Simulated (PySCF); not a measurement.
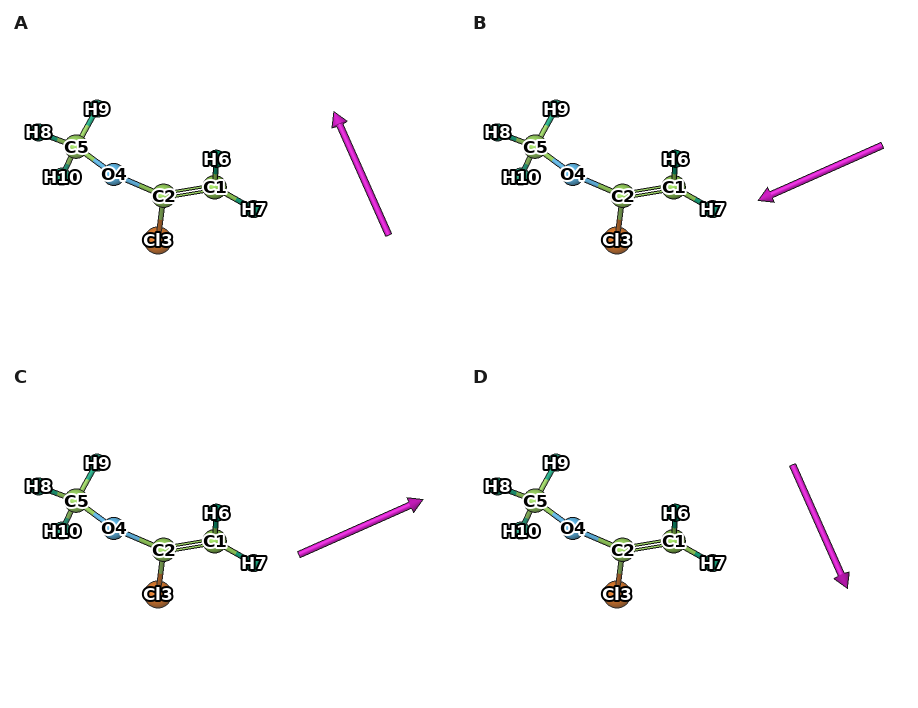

The same molecule four times, each with an arrow. Computed geometry: PBE0-D3(BJ)/def2-SVP optimisation. No frequency run is at hand to confirm it as a minimum. Method: PBE0/6-31+G*, gas phase (PySCF 2.14.0).

Question: Which arrow points along the dipole moment, from the negative to the positive end?

Answer: A. The dipole moment is 1.50 D; it points from the side of H7 to the side of H8, H9 (the outermost atoms at the two ends).

Cost: the TDDFT PBE0/6-31+G* run behind this (10 atoms in its input) took 8.5 s of wall time on one thread (processor not recorded).
